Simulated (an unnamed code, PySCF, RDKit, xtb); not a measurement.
# CH7BSiSn: from the formula to a structure

Given the formula CH7BSiSn and nothing else, which arrangement of the atoms is the most stable in the gas at 298.15 K, and what are its properties?

Plan: many cheap relaxations first (GFN2-xTB), then density-functional screening, relaxation at PBE0-D3(BJ)/def2-SVP, vibrations and a final energy. The numbers are computed, not measured.

11 further runs of the same task are left out: 11 set aside as unsound or not needed.

## 1. Candidates

All bonding patterns within simple valence rules are listed by program: one Lewis structure each, at most two rings and one unusual centre or charged pair. O–O, O–halogen and N–halogen bonds and N–N–N chains are not drawn. That gives 72 candidates.

c047 [BH2]/[SnH]=[SiH]/C; c051 [BH]=[SnH][CH2][SiH3]; c054 C/[B]=[SnH]\[SiH3]; c064 [BH]=[Sn]([CH3])[SiH3]; c067 C/[SiH]=[B]\[SnH3]; c076 [CH3][SnH2][B]=[SiH2]; c078 [BH]=[SnH][SiH2]C; c086 B=[C]([SiH3])[SnH3]; c105 C/B=[SiH]\[SnH3]; c147 C[BH][SnH]=[SiH2]; c151 [SiH3]C[B]=[SnH2]; c157 B/[CH]=[SnH]\[SiH3]; c184 CB[SiH]=[SnH2]; c190 [SiH2]=C[BH][SnH3]; c212 [SnH3][B]1C[SiH2]1; c234 C=B[SiH2][SnH3]; c247 B1[CH2][SnH2][SiH2]1; c253 [SnH3][Si@@H]1BC1; c254 B=[SiH][SnH2][CH3]; c308 C=[B][SnH2][SiH3]; c324 [CH3]/[SnH]=[B]\[SiH3]; c335 B[CH2][SnH]=[SiH2]; c348 [BH2][SnH2][CH]=[SiH2]; c352 [BH2]/[SnH]=[CH]/[SiH3]; c360 [CH3]/[SnH]=[B]/[SiH3]; c365 B[Si](C)=[SnH2]; c397 C[Si@@H]1[BH][SnH2]1; c419 [SiH3]/C=[B]\[SnH3]; c426 [BH]1[SiH2][CH2][SnH2]1; c440 BC[SiH]=[SnH2]; c453 [SiH3]/B=[CH]\[SnH3]; c458 [CH3][Sn@@H]1[BH][SiH2]1; c477 B/[SiH]=[SnH]/[CH3]; c500 [SnH3][C@@H]1B[SiH2]1; c502 C[SiH2][B]=[SnH2]; c521 B=C[SiH2][SnH3]; c556 C/B=[SiH]/[SnH3]; c564 B[C]([SiH3])=[SnH2]; c577 [BH2][Sn]([CH3])=[SiH2]; c580 B=[SiH][CH2][SnH3]; and 32 more.

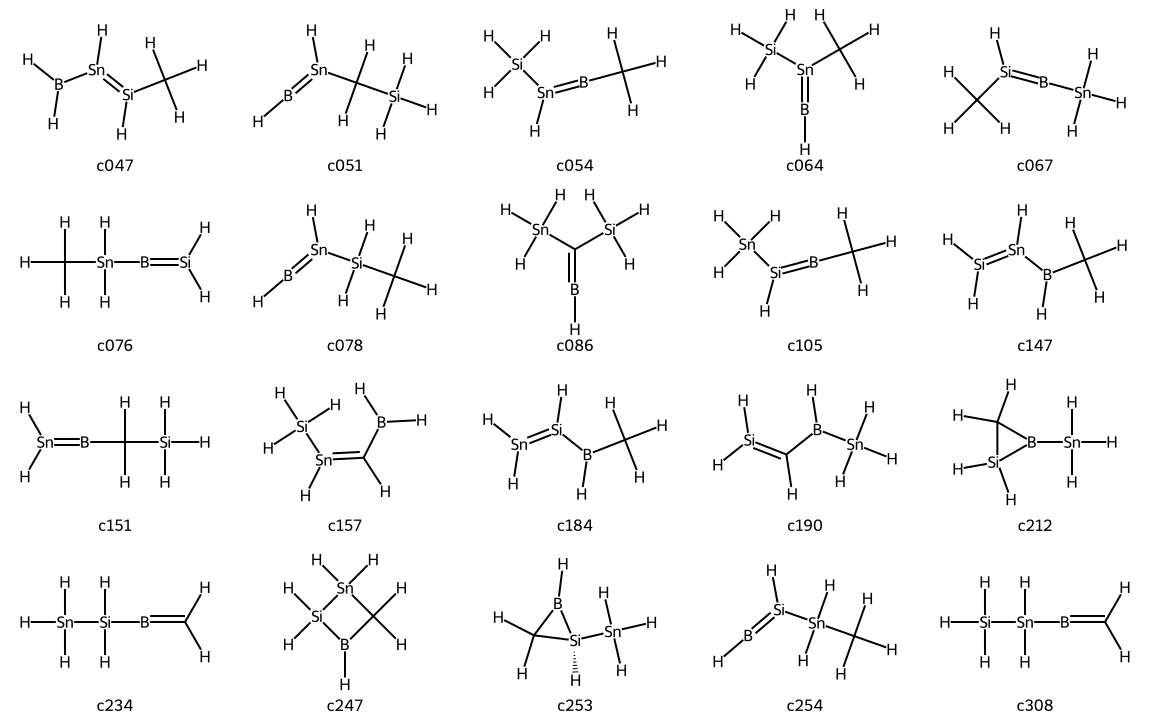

Structural formulas of the candidates (the first 20).

Candidates are built by distance geometry, with a force field where one applies, in up to four conformers (letters a to d). 10 starts with atoms placed at random are added, to find patterns that the rules miss.

## 2. First filter: tight binding

All 99 starts are relaxed the same way. One of them, c949a (enumerated, embedded by distance geometry and UFF), in full:

The input, start.xyz:

```xyz
11
c949a
C      1.835112    -1.864059    -1.477953
B     -1.483348     0.848469    -1.030505
Si     1.325923    -1.574671     0.260382
Sn    -0.469154    -0.165427     0.657674
H     -2.369358     1.531823    -0.810487
H     -1.105425     0.606183    -2.086858
H     -0.915967     0.144571     2.306249
H      2.023610    -2.158120     1.369978
H      2.669388    -2.597325    -1.491484
H      2.127809    -0.951404    -2.009173
H      0.938066    -2.330636    -2.059365
```

Launch:

```bash
$ xtb start.xyz --gfn 2 --opt
```

Log, shortened:

```text
* xtb version 6.7.1
[...]
          :  # basis functions                  35          :
[...]
          :  # electrons                        22          :
[...]
          :  Hamiltonian                  GFN2-xTB          :
[...]
          :  net charge                          0          :
          :  unpaired electrons                  0          :
[...]
   *** convergence criteria satisfied after 21 iterations ***
[...]
   *** GEOMETRY OPTIMIZATION CONVERGED AFTER 35 ITERATIONS ***
[...]
   *** convergence criteria satisfied after 3 iterations ***
[...]
         ::                     SUMMARY                     ::
         :::::::::::::::::::::::::::::::::::::::::::::::::::::
         :: total energy             -10.725481230276 Eh    ::
         :: gradient norm              0.000222120445 Eh/a0 ::
         :: HOMO-LUMO gap              1.787607866580 eV    ::
         ::.................................................::
         :: SCC energy               -10.829106052047 Eh    ::
         :: -> isotropic ES            0.028197562319 Eh    ::
         :: -> anisotropic ES          0.005063611739 Eh    ::
         :: -> anisotropic XC         -0.004413797769 Eh    ::
         :: -> dispersion             -0.007714229082 Eh    ::
         :: repulsion energy           0.103624821771 Eh    ::
         :: add. restraining           0.000000000000 Eh    ::
         :: total charge              -0.000000000000 e     ::
         :::::::::::::::::::::::::::::::::::::::::::::::::::::
[...]
        11        2.0000           -0.3411712              -9.2837 (HOMO)
        12                         -0.2754778              -7.4961 (LUMO)
[...]
          | TOTAL ENERGY              -10.725481230276 Eh   |
          | GRADIENT NORM               0.000222120445 Eh/α |
          | HOMO-LUMO GAP               1.787607866580 eV   |
           -------------------------------------------------
[...]
```

## 3. Distinct minima at GFN2-xTB

91 of the 99 relaxations converged; 9 ended on a minimum already found. 82 distinct structures remain, the lowest 22 here:

| label | start | SMILES after | spin | energy (kcal/mol) | note |
| --- | --- | --- | --- | --- | --- |
| c835a | drawn | [BH2][CH2][SiH2][SnH] ‡ | singlet | 0.0 | bonds changed |
| c335b | drawn | [BH2][CH2][SnH][SiH2] ‡ | singlet | 6.1 |  |
| c214 | random and drawn | [BH2][CH2][SiH][SnH2] ‡ | singlet | 6.1 |  |
| c440a | drawn | [BH2][CH2][SiH][SnH2] ‡ | singlet | 6.3 |  |
| c137 | random | [BH2][CH2][SiH][SnH2] ‡ | singlet | 6.3 |  |
| c839a | drawn | [BH2][CH]([SiH3])[SnH] ‡ | singlet | 6.4 | bonds changed |
| c909b | drawn | [BH2][CH]([SiH3])[SnH] ‡ | singlet | 6.9 | bonds changed |
| c703a | drawn | [BH3][SiH][CH2][SnH] ‡ | singlet | 7.0 | bonds changed |
| c458a | drawn | [CH3][BH][SiH2][SnH] ‡ | singlet | 10.4 | bonds changed |
| c184b | drawn | [CH3][BH][SiH][SnH2] ‡ | singlet | 12.4 |  |
| c184a | drawn | [CH3][BH][SiH][SnH2] ‡ | singlet | 12.6 |  |
| c365a | drawn | [BH2][Si]([CH3])[SnH2] ‡ | singlet | 14.4 |  |
| c556a | drawn | [CH3][SiH][BH2][SnH] ‡ | singlet | 15.3 | bonds changed |
| c151a | drawn | [SiH3][CH2][BH][SnH] ‡ | singlet | 16.0 | bonds changed |
| c147b | drawn | C[BH][SnH]=[SiH2] | singlet | 20.7 |  |
| c147a | drawn | C[BH][SnH]=[SiH2] | singlet | 20.8 |  |
| c477a | drawn | [BH2][SiH][SnH][CH3] ‡ | singlet | 22.6 |  |
| c949a | drawn | [BH2][SnH][SiH][CH3] ‡ | singlet | 22.7 |  |
| c722a | drawn | [BH2][SiH][SnH][CH3] ‡ | singlet | 23.4 |  |
| c332 | random | [SiH2][CH]1[BH2][H][SnH]1 ‡ | singlet | 23.6 |  |
| c926 | random and drawn | [BH2][SnH][SiH][CH3] ‡ | singlet | 23.6 |  |
| c855a | drawn | [CH3][B]([SiH3])[SnH] ‡ | singlet | 26.2 | bonds changed |

‡ marks the bonded skeleton alone, with all bonds drawn single: no Lewis structure was assigned that passes a check against the bond lengths.

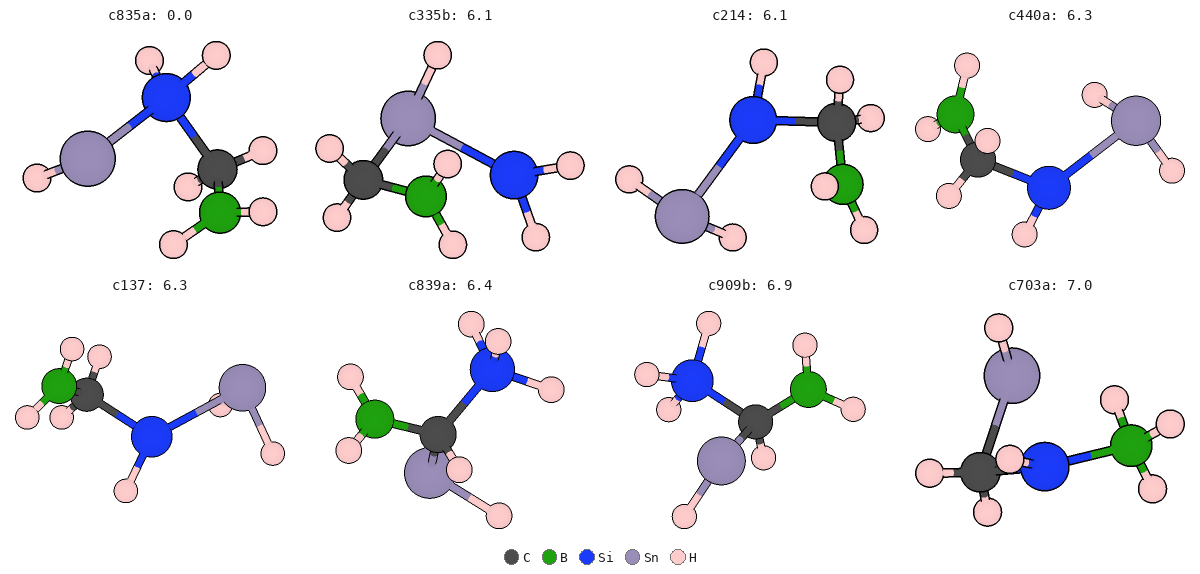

The 8 lowest minima that did not fall apart, with their GFN2-xTB energies in kcal/mol.

## 4. Second filter: single points

A choice of the minima (the low ones first, few conformers of a pattern, up to a cap) and the lowest that fell apart get a single point at r2SCAN-D4/def2-SVP on the tight-binding geometry, and one at HF/STO-3G for comparison. The lowest singlets are also tried as triplets at the same geometry (label ending in t). Within 40 kcal/mol but not screened, among others: c137, c949a, c722a, c332, c926, c855a, c782a, c247a, c740a, c577a and 2 more. The first, c835a:

The input, input.yaml:

```yaml
crystal:
  periodic: [false, false, false]
  atoms:
    - {symbol: C, position_ang: [-0.071290, -1.774019, -0.659369]}
    - {symbol: B, position_ang: [0.127998, -1.095922, -2.001331]}
    - {symbol: Si, position_ang: [0.129017, -0.187293, 0.493908]}
    - {symbol: Sn, position_ang: [1.937349, 1.177066, -0.775523]}
    - {symbol: H, position_ang: [-0.756805, -0.705165, -2.661371]}
    - {symbol: H, position_ang: [1.240890, -0.829521, -2.348637]}
    - {symbol: H, position_ang: [3.207807, 0.129247, -0.048936]}
    - {symbol: H, position_ang: [-1.029628, -2.242971, -0.464405]}
    - {symbol: H, position_ang: [0.723466, -2.439885, -0.337924]}
    - {symbol: H, position_ang: [-1.242260, 0.378462, 0.541909]}
    - {symbol: H, position_ang: [0.246115, -0.815842, 1.826590]}
basis:
  gaussian: {orbitals: def2-SVP}
hamiltonian: {xc: {name: r2SCAN}, dispersion: d4}
scf: {lower_state_search: "off"}
```

Launch:

```bash
$ dft run input.yaml --threads 2 --pin off --max-ram 4350MiB --events-out events.jsonl --progress --plain --runs-dir runs
```

Log, shortened:

```text
Warning: RAYON_NUM_THREADS=2 ignored (pool sized by the plan → 2); use --threads N
Functional definition: r2SCAN
  name "r2SCAN"
[...]
1205 factors; their error is unknown
[...]
mean field -15531.63325589 eV, -570.7769944349 hartree, gradient 7.4e-6 eV, S^2 0.000000; 0 other end points of the search recorded, 0 dependent functions left out
reference -15531.63326749 eV, -570.7769948610 hartree; 27, 27 occupied and 80, 80 virtual orbitals, 1205 factors
Total energy: -15531.70204675 eV, -570.7795224523 hartree
Checks for a lower state left out: stability, starts, cluster_reference, orbital_swaps, neighbouring_geometries, increment
```

It took 1.8 s on 2 threads of Arm Neoverse V2, shared host.

Relative energies in kcal/mol, each column from its lowest structure that stays in one piece:

| label | SMILES | spin | GFN2-xTB | HF/STO-3G | r2SCAN-D4/def2-SVP |
| --- | --- | --- | --- | --- | --- |
| c835a | [BH2][CH2][SiH2][SnH] ‡ | singlet | 0.0 | 0.0 | 0.0 |
| c458a | [CH3][BH][SiH2][SnH] ‡ | singlet | 10.4 | 1.8 | 3.5 |
| c909b | [BH2][CH]([SiH3])[SnH] ‡ | singlet | 6.9 | 3.5 | 4.5 |
| c839a | [BH2][CH]([SiH3])[SnH] ‡ | singlet | 6.4 | 2.1 | 5.4 |
| c151a | [SiH3][CH2][BH][SnH] ‡ | singlet | 16.0 | 7.1 | 10.1 |
| c703a | [BH3][SiH][CH2][SnH] ‡ | singlet | 7.0 | 32.3 | 13.4 |
| c556a | [CH3][SiH][BH2][SnH] ‡ | singlet | 15.3 | 35.2 | 14.1 |
| c335b | [BH2][CH2][SnH][SiH2] ‡ | singlet | 6.1 | 30.6 | 18.6 |
| c147b | C[BH][SnH]=[SiH2] | singlet | 20.7 | 41.2 | 26.3 |
| c147a | C[BH][SnH]=[SiH2] | singlet | 20.8 | 41.0 | 27.2 |
| c458at | [CH3][BH][SiH2][SnH] ‡ | triplet | – | – | 27.9 |
| c440a | [BH2][CH2][SiH][SnH2] ‡ | singlet | 6.3 | 44.2 | 31.0 |
| c184b | [CH3][BH][SiH][SnH2] ‡ | singlet | 12.4 | 49.0 | 31.3 |
| c184a | [CH3][BH][SiH][SnH2] ‡ | singlet | 12.6 | 48.1 | 31.7 |
| c214 | [BH2][CH2][SiH][SnH2] ‡ | singlet | 6.1 | 44.5 | 33.0 |
| c365a | [BH2][Si]([CH3])[SnH2] ‡ | singlet | 14.4 | 45.7 | 33.5 |
| c835at | [BH2][CH2][SiH2][SnH] ‡ | triplet | – | – | 35.5 |
| c909bt | [BH2][CH]([SiH3])[SnH] ‡ | triplet | – | – | 42.4 |
| c477a | [BH2][SiH][SnH][CH3] ‡ | singlet | 22.6 | 49.8 | 45.2 |
| c770 | B[CH2][Sn]#[SiH].[H][H] | singlet | 44.1 | 102.3 | 51.9 |

‡ marks the bonded skeleton alone, with all bonds drawn single: no Lewis structure was assigned that passes a check against the bond lengths.

Measured from c835a, GFN2-xTB misplaces c214 by 27 kcal/mol against r2SCAN-D4/def2-SVP, so minima dropped on its energies alone could hide the lowest isomer.

## 5. Third filter: density-functional geometries

6 candidates are relaxed at PBE0-D3(BJ)/def2-SVP (chosen among the lowest in one piece). The first, c835a:

input.yaml: that of step 4 with these lines changed.

```diff
@@ -15,4 +15,10 @@
 basis:
-  gaussian: {orbitals: def2-SVP}
-hamiltonian: {xc: {name: r2SCAN}, dispersion: d4}
-scf: {lower_state_search: "off"}
+  gaussian:
+    orbitals: def2-SVP
+hamiltonian:
+  xc: {name: PBE0}
+  dispersion: d3bj
+scf:
+  lower_state_search: "off"
+relax:
+  f_tol: 0.003
```

Launch:

```bash
$ dft run input.yaml --threads 2 --pin off --max-ram 4350MiB --events-out events.jsonl --progress --plain --runs-dir runs
```

Log, shortened:

```text
Warning: RAYON_NUM_THREADS=2 ignored (pool sized by the plan → 2); use --threads N
[...]
Functional definition: PBE0
  name "PBE0"
[...]
1259 factors; integrals over basis functions are off by at most 3.3e-4 eV
[...]
mean field -15525.86627164 eV, -570.5650616727 hartree, gradient 5.7e-6 eV, S^2 0.000000; 0 other end points of the search recorded, 0 dependent functions left out
[...]
Atom 7 at    -1.123600    -2.415426    -0.711483 Å, force    -0.000033    -0.000036    -0.000137 eV/Å
Atom 8 at     0.638317    -2.627093    -0.244958 Å, force    -0.000247    -0.000154     0.000149 eV/Å
Atom 9 at    -1.403244     0.311399     0.544833 Å, force     0.000173     0.000455    -0.000394 eV/Å
Atom 10 at     0.659764    -0.513931     1.648247 Å, force     0.000425    -0.000025     0.000402 eV/Å
Dipole moment:    -0.057077    -0.005637     0.126233 e Å
Checks for a lower state left out: stability, starts, cluster_reference, orbital_swaps, neighbouring_geometries, increment
```

Run time: 36 s. Hardware: 2 threads of Arm Neoverse V2, shared host.

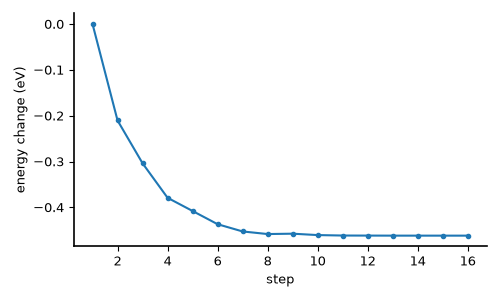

Energy along the run, all evaluated steps.

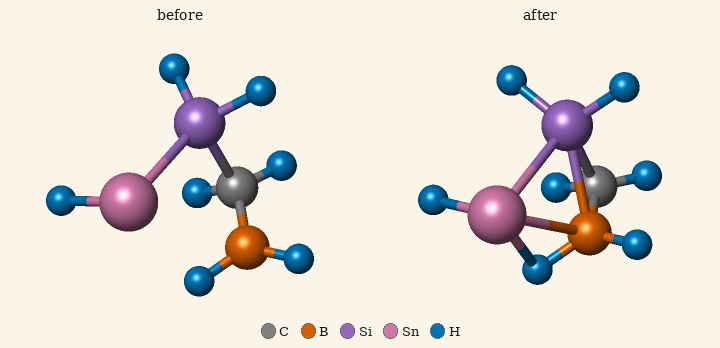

Before and after, at one scale.

After the run. Bond lengths: C1–B2 1.540 Å, C1–Si3 1.934 Å, Si3–Sn4 2.761 Å, B2–H5 1.209 Å, B2–H6 1.258 Å, Sn4–H7 1.787 Å, C1–H8 1.096 Å, C1–H9 1.097 Å, Si3–H10 1.488 Å, Si3–H11 1.488 Å. Some angles: B2–C1–Si3 76.5°, C1–Si3–Sn4 100.0°, C1–B2–H5 121.9°, C1–B2–H6 119.5°, B2–C1–H8 119.3°, B2–C1–H9 118.9°, Si3–C1–H8 114.5°, Si3–C1–H9 107.5°, C1–Si3–H10 113.0°, C1–Si3–H11 110.8°.

(Continued in part 2 of 3.)
